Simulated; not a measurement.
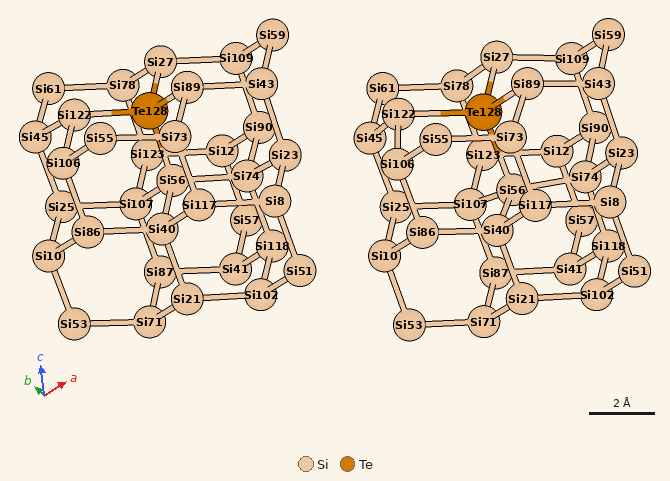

Two geometries of a defect cell of composition Si$_{127}$Te, drawn at one scale. One is the start of a relaxation, the other its converged end. A ball-and-stick model of the atoms within 5.8 Å of the atom that moves most (axes of the cell of the calculation (origin shifted)), seen slightly off an axis.

These are results of DFT, PBEsol, PAW, plane waves, not measurements. Settings: plane-wave cutoff 420 eV; k-point mesh 1 × 1 × 1; mesh shifted by (0.25, 0.25, 0.25); collinear spin; atoms relaxed in a fixed cell; force threshold 0.03 eV/Å; at most 80 steps.

Q: Which of the two is the end point?

A: The right one is the relaxed one. Si56 moves most: 0.35 Å roughly along [1 1 −3]. By element the largest moves are Si 0.35 Å, Te 0.05 Å. The lattice vectors keep their values. Among the contacts that change: Si89–Te128 2.296 → 2.662 Å, Si56–Te128 2.354 → 2.675 Å, Si122–Te128 2.370 → 2.678 Å, Si27–Te128 2.377 → 2.638 Å. Among the angles between lasting bonds that change: Si21–Si40–Si56 110.8° → 100.6°, Si40–Si56–Te128 110.0° → 100.0°, Si56–Si107–Si87 109.8° → 100.6°. After 4 accepted moves (5 points after the start) the energy has fallen by 3.092 eV per cell of the calculation. The largest force component goes from 2.6 to 0.027 eV/Å. 1 step only repeated the SCF at the same geometry. The program noted that the starting moments weren't kept.

Cost: the run behind this (128 atoms in its input, 3 SCF iterations) took 9.3 s of wall time on one NVIDIA GB200 GPU, with 8 threads of Arm Neoverse V2. Command: `dft run in.yaml --threads 8 --pin off --max-ram 118750MiB --runs-dir r --events-out ev --progress --plain --backend cuda --devices 0, --max-vram 170GiB`. The host was shared, and the program was a development build.
